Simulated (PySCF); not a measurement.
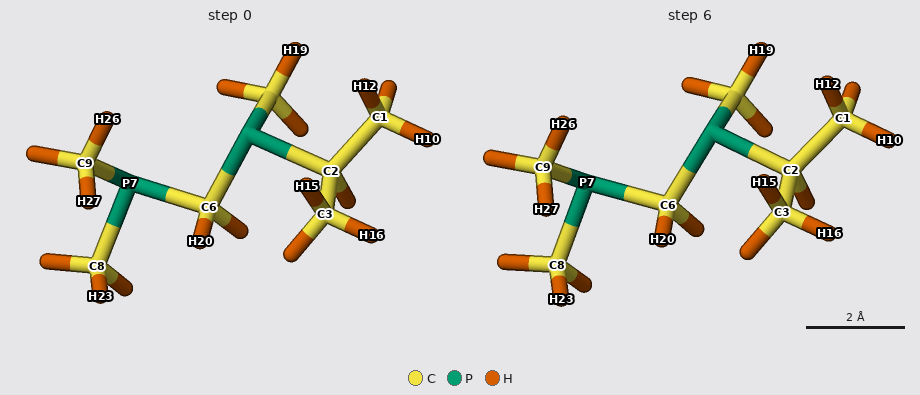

The structure of C7H18P2 before (left) and after (right) a relaxation, at one scale.

The picture is a stick view, seen from a free direction.

The start comes from GFN2-xTB. Its atoms were then displaced at random by about 0.01 Å.

These are results of PBE0-D3(BJ)/def2-SVP geometry optimisation, gas phase (PySCF), not measurements. 

Describe what moved and what it gained.

Answer. The energy falls by 0.194 eV in 6 geometry steps. The largest move after the best rigid fit is that of an H atom, 0.19 Å. Largest moves by element: H 0.19 Å, C 0.13 Å, P 0.10 Å. Among the contacts that change: C–H 1.065 → 1.100 Å, C–P 1.905 → 1.873 Å, C–P 1.833 → 1.861 Å, C–P 1.865 → 1.846 Å. Bond angles that change, for instance: P–C–P 108.1° → 111.5°, P–C–H 105.9° → 108.3°, C–P–C 98.2° → 100.5°.

Cost: the PBE0-D3(BJ)/def2-SVP geometry optimisation behind this (27 atoms in its input) needed 4.1 min (wall time) on one thread of Arm Neoverse V1, with a peak memory of 0.97 GiB. The host was shared with other jobs, which can slow a run.
